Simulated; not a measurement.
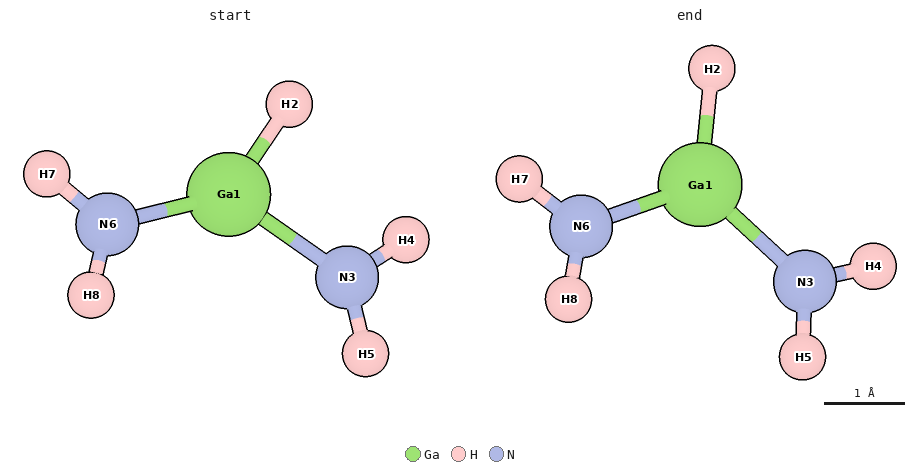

The structure of GaN₂H₅ before (left) and after (right) a relaxation, at one scale.

The picture is a ball-and-stick view, seen at a tilt.

The run was meant to prepare an end point of a later path (reaction) calculation, from a guessed geometry; whether the relaxed structure still is that end point isn't judged here.

Theory: RHF/def2-SVP.

Input
```yaml
crystal:
  periodic: [false, false, false]
  atoms:
    - { symbol: Ga, position_ang: [0.072333, -0.249818, 0.212243] }
    - { symbol: H, position_ang: [0.527685, -0.920755, 1.530431] }
    - { symbol: "N", position_ang: [1.873328, 0.182489, -0.014134] }
    - { symbol: H, position_ang: [2.485124, -0.150359, 0.70337] }
    - { symbol: H, position_ang: [2.378947, 0.689021, -0.716283] }
    - { symbol: "N", position_ang: [-1.372333, 0.070937, -0.81225] }
    - { symbol: H, position_ang: [-2.309867, -0.168871, -0.562194] }
    - { symbol: H, position_ang: [-1.336416, 0.547357, -1.690683] }
basis:
  gaussian: { orbitals: def2-SVP }
hamiltonian:
  xc: hf
relax:
  f_tol: 0.03
  max_steps: 50
```

Run as
```bash
dft run input.yaml --threads 1 --pin off --max-ram 2048MiB --backend cpu --events-out ev --progress --plain --runs-dir out
```

**Summarise the run.**

After 6 geometry steps the energy has fallen by 16.2 kcal/mol. The largest force component goes from 2.1 to 0.0045 eV/Å. H2 moves most after the best rigid fit: 0.66 Å. By element the largest moves are H 0.66 Å, Ga 0.22 Å, N 0.20 Å. Among the contacts that change: Ga1–N3 1.866 → 1.819 Å, Ga1–N6 1.800 → 1.819 Å, Ga1–H2 1.548 → 1.565 Å. Bond angles that change, for instance: H2–Ga1–N3 85.4° → 121.0°, H2–Ga1–N6 143.0° → 121.0°, N3–Ga1–N6 131.6° → 118.0°.

Limits of the set-up: Hartree-Fock leaves out electron correlation.

Cost: the run behind this (8 atoms in its input) took 9.9 s on one thread of Intel Xeon Platinum 8488C (Sapphire Rapids), with a peak memory of 0.18 GiB. The host was shared, and the program was a development build.
